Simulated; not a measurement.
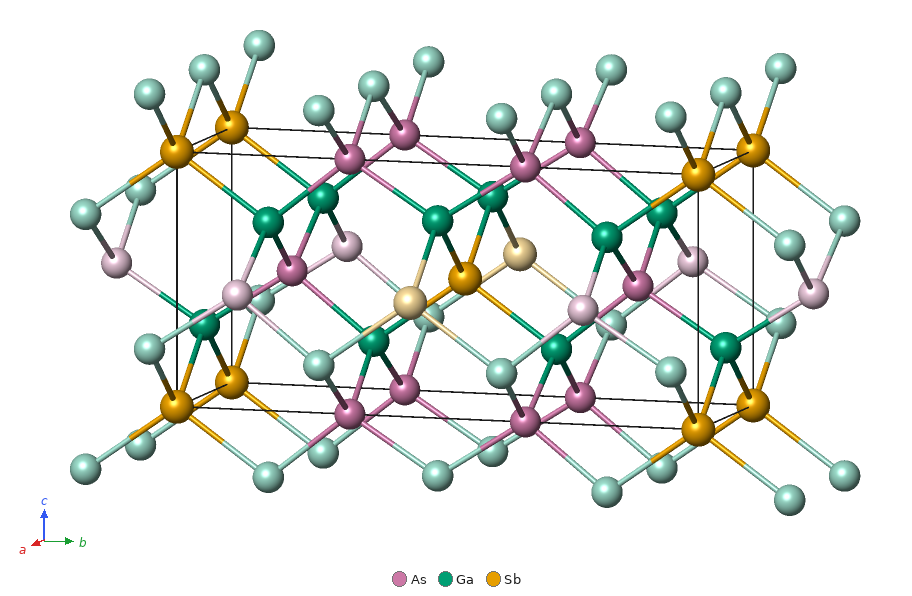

Ball-and-stick drawing of the structure, looking slightly off an axis. The frame is the conventional unit cell; atoms at its boundary are shown with their periodic copies. Bonds that leave the box are completed with the atoms at their other ends, in fainter colours.

Ga₃SbAs₂, space group Imm2 (No. 44), a = 4.122 Å, b = 12.349 Å, c = 5.815 Å, α = 90.00°, β = 90.00°, γ = 90.00°. The structure comes from a structure type filled with these elements by a generator (whether the compound takes this form wasn't checked). Earlier steps of the study may have refined or changed the cell and positions. A calculation with the program used it as input.

This one geometry was computed with an electronic-structure code (DFT, plane waves, PAW) at three levels of theory: HSE06, PBE and r2SCAN. It was relaxed beforehand with r2SCAN.

Which level gives the highest pressure at this volume, and what does that say about its equilibrium volume?

Answer. Highest: PBE (2.4 GPa), which points to the largest equilibrium volume. Lowest, with the smallest volume: HSE06 (0.4 GPa) and r2SCAN (0.0 GPa). Levels within 0.5 GPa of each other can't be told apart.

How does the band gap change with the level of theory?

Answer. PBE: a gap of 0.07 eV, direct; r2SCAN: a gap of 0.51 eV, direct; HSE06: a gap of 0.90 eV, direct.

Collect the results in a table.

Answer.
| level | cutoff (eV) | k-mesh of the run's cell | gap (eV) | pressure (GPa) |
| --- | --- | --- | --- | --- |
| HSE06 | 420 | 4×4×4 | 0.90 | 0.4 |
| PBE | 420 | 8×8×8 | 0.07 | 2.4 |
| r2SCAN | 500 | 8×8×8 | 0.51 | 0.0 |

Gaps are taken on the k-mesh, the band path or extra points of each run.

Wall-clock times with 6 atoms in the input: PBE band structure, 39 s on 2 threads; r2SCAN single point, 67 s on 2 threads; HSE06 single point, 2.6 min on one NVIDIA H100 GPU, with 2 threads. They ran on 2 threads of AMD EPYC 7R13 (Zen 3), plus one NVIDIA H100 GPU for one of the runs. This isn't a like-for-like benchmark. The hosts were shared with other jobs. The program was a development build.
